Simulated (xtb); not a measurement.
**ScN2H4Cl (SMILES [NH2][Sc]([NH2])[Cl]): GFN0-xTB**

What is the vertical singlet–triplet gap of ScN2H4Cl at GFN0-xTB? 

The calculation is run with xtb 6.7.1.

8 further runs of the same task are left out: 2 that didn't finish, 6 set aside as unsound or not needed.

### 1 The structure to begin with

The species is ScN2H4Cl (8 atoms), meant as a singlet with charge 0. As SMILES, `[NH2][Sc]([NH2])[Cl]`. The shape is that of a PBE0-D4/def2-TZVP optimisation. This is one conformer, not always the lowest.

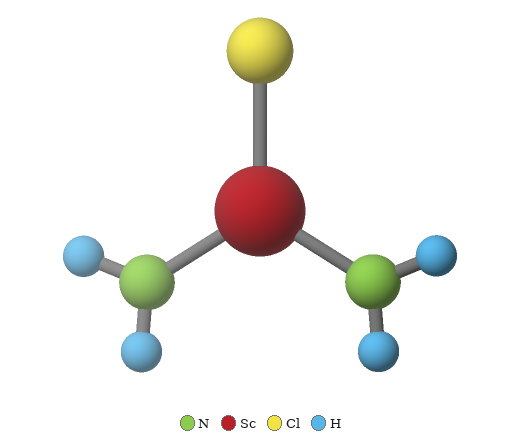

The structure, seen from a chosen angle (nitrogen green, scandium red, chlorine yellow, hydrogen blue).

### 2 Energy and gradient at GFN0-xTB

mol.xyz

```xyz
8
start
N      0.26200     1.53980    -0.71350
Sc     0.55740    -0.11130     0.31650
N     -0.90690    -1.42650     0.30440
Cl     2.53640    -0.48910     1.48760
H      0.91320     2.30970    -0.80750
H     -0.56620     1.77620    -1.24610
H     -0.91130    -2.32000     0.78120
H     -1.79250    -1.33590    -0.17820
```

Started as:

```console
xtb mol.xyz --grad --gfn0 | tee out.txt
```

The log of the run (excerpt; [...] marks lines left out):

```text
* xtb version 6.7.1
[...]
[WARNING] Please study the warnings concerning your input carefully
-1- prog_main_parseArguments: The use of '--gfn0' is discouraged, please use '--gfn 0' next time
########################################################################
[...]
          :  # basis functions                  36          :
[...]
          :  # electrons                        24          :
[...]
 Zeroth order Hamiltonian       ...        0 min,  0.000 sec ( 11.937%)
[...]
         ::                     SUMMARY                     ::
         :::::::::::::::::::::::::::::::::::::::::::::::::::::
         :: total energy             -13.566999543274 Eh    ::
         :: gradient norm              0.017225178556 Eh/a0 ::
         :: HOMO-LUMO gap              4.736166532243 eV    ::
         ::.................................................::
         :: H0 energy                -13.301727761031 Eh    ::
         :: repulsion energy           0.099792683794 Eh    ::
         :: electrostat energy        -0.363336447795 Eh    ::
         :: -> Gsolv                   0.000000000000 Eh    ::
         ::    -> Gsasa                0.000000000000 Eh    ::
         ::    -> Gshift               0.000000000000 Eh    ::
         :: dispersion energy         -0.001728018242 Eh    ::
         :: short-range corr.          0.000000000000 Eh    ::
         :: add. restraining           0.000000000000 Eh    ::
         :: total charge               0.000000000000 e     ::
         :::::::::::::::::::::::::::::::::::::::::::::::::::::
[...]
        12        2.0000           -0.4433520             -12.0642 (HOMO)
        13                         -0.2693011              -7.3281 (LUMO)
[...]
     #   Z          covCN         q      C6AA      α(0)
     1   7 N        2.473    -1.523    88.205    14.055
     2  21 Sc       2.271     1.413   159.387    28.754
     3   7 N        2.473    -1.523    88.207    14.055
     4  17 Cl       0.736    -0.361   108.515    15.921
     5   1 H        0.868     0.492     0.343     0.917
     6   1 H        0.867     0.505     0.327     0.896
     7   1 H        0.868     0.492     0.343     0.917
     8   1 H        0.867     0.505     0.327     0.896
[...]
     #   Z sym  total        # sym  WBO       # sym  WBO       # sym  WBO
 ---------------------------------------------------------------------------
     1   7 N    2.333 --     6 H    0.981     5 H    0.980     2 Sc   0.369
     2  21 Sc   1.051 --     3 N    0.369     1 N    0.369     4 Cl   0.285
     3   7 N    2.333 --     8 H    0.981     7 H    0.980     2 Sc   0.369
     4  17 Cl   0.288 --     2 Sc   0.285
     5   1 H    0.989 --     1 N    0.980
     6   1 H    0.989 --     1 N    0.981
     7   1 H    0.989 --     3 N    0.980
     8   1 H    0.989 --     3 N    0.981
 ---------------------------------------------------------------------------
[...]
          | TOTAL ENERGY              -13.566999543274 Eh   |
          | GRADIENT NORM               0.017225178556 Eh/α |
          | HOMO-LUMO GAP               4.736166532243 eV   |
           -------------------------------------------------
[...]
```

Standard error:

```text
normal termination of xtb
```

Wall time 0.029 s (1 thread of Intel Xeon Platinum 8488C (Sapphire Rapids), shared host).

### 3 The triplet

.CHRG

```
0
```

.UHF

```
2
```

struc.xyz

```xyz
8

N      0.26200     1.53980    -0.71350
Sc     0.55740    -0.11130     0.31650
N     -0.90690    -1.42650     0.30440
Cl     2.53640    -0.48910     1.48760
H      0.91320     2.30970    -0.80750
H     -0.56620     1.77620    -1.24610
H     -0.91130    -2.32000     0.78120
H     -1.79250    -1.33590    -0.17820
```

Started as:

```console
xtb struc.xyz --json --gfn 0 --grad > out.txt 2> xtb.err
```

The log of the run (excerpt; [...] marks lines left out):

```text
* xtb version 6.7.1
[...]
          :  # basis functions                  36          :
[...]
          :  # electrons                        24          :
[...]
 Zeroth order Hamiltonian       ...        0 min,  0.000 sec ( 12.815%)
[...]
         ::                     SUMMARY                     ::
         :::::::::::::::::::::::::::::::::::::::::::::::::::::
         :: total energy             -13.394031307217 Eh    ::
         :: gradient norm              0.048109645053 Eh/a0 ::
         :: HOMO-LUMO gap              0.128298757547 eV    ::
         ::.................................................::
         :: H0 energy                -13.128759524974 Eh    ::
         :: repulsion energy           0.099792683794 Eh    ::
         :: electrostat energy        -0.363336447795 Eh    ::
         :: -> Gsolv                   0.000000000000 Eh    ::
         ::    -> Gsasa                0.000000000000 Eh    ::
         ::    -> Gshift               0.000000000000 Eh    ::
         :: dispersion energy         -0.001728018242 Eh    ::
         :: short-range corr.          0.000000000000 Eh    ::
         :: add. restraining           0.000000000000 Eh    ::
         :: total charge               0.000000000000 e     ::
         :::::::::::::::::::::::::::::::::::::::::::::::::::::
[...]
        13        0.9224           -0.2693011              -7.3281 (HOMO)
        14        0.0768           -0.2645862              -7.1998 (LUMO)
[...]
     #   Z          covCN         q      C6AA      α(0)
     1   7 N        2.473    -1.523    88.205    14.055
     2  21 Sc       2.271     1.413   159.387    28.754
     3   7 N        2.473    -1.523    88.207    14.055
     4  17 Cl       0.736    -0.361   108.515    15.921
     5   1 H        0.868     0.492     0.343     0.917
     6   1 H        0.867     0.505     0.327     0.896
     7   1 H        0.868     0.492     0.343     0.917
     8   1 H        0.867     0.505     0.327     0.896
[...]
          | TOTAL ENERGY              -13.394031307217 Eh   |
          | GRADIENT NORM               0.048109645053 Eh/α |
          | HOMO-LUMO GAP               0.128298757547 eV   |
           -------------------------------------------------
[...]
```

Standard error:

```text
normal termination of xtb
```

It took 0.029 s on 1 thread of Intel Xeon Platinum 8488C (Sapphire Rapids), shared host.

### 4 What came out

Level: GFN0-xTB.

| quantity | value |
| --- | --- |
| singlet: total energy | -13.56700 Eh |
| singlet: dipole moment | 3.27 D |
| singlet: HOMO energy | -12.06 eV |
| singlet: LUMO energy | -7.33 eV |
| singlet: HOMO–LUMO gap | 4.74 eV |
| singlet: dispersion energy | -4.54 kJ/mol |
| singlet: largest force on an atom | 0.582 eV/Å |
| singlet: mean polarisability (D4 model) | 76.4 bohr³ |
| triplet: total energy | -13.39403 Eh |
| triplet: dipole moment | 7.32 D |
| triplet: HOMO energy (partly filled) | -7.33 eV |
| triplet: LUMO energy | -7.20 eV |
| triplet: dispersion energy | -4.54 kJ/mol |
| triplet: largest force on an atom | 1.411 eV/Å |
| triplet: mean polarisability (D4 model) | 76.4 bohr³ |
| vertical energy of the triplet above the singlet | 4.707 eV |

The method runs without spin polarisation, so open shells lack the exchange term that lowers high spin: such gaps come out too high and can have the wrong sign. The largest force (singlet) is 0.58 eV/Å: the shape isn't a stationary point for this species at this level. At this shape the triplet lies 4.71 eV (454 kJ/mol) above the singlet.
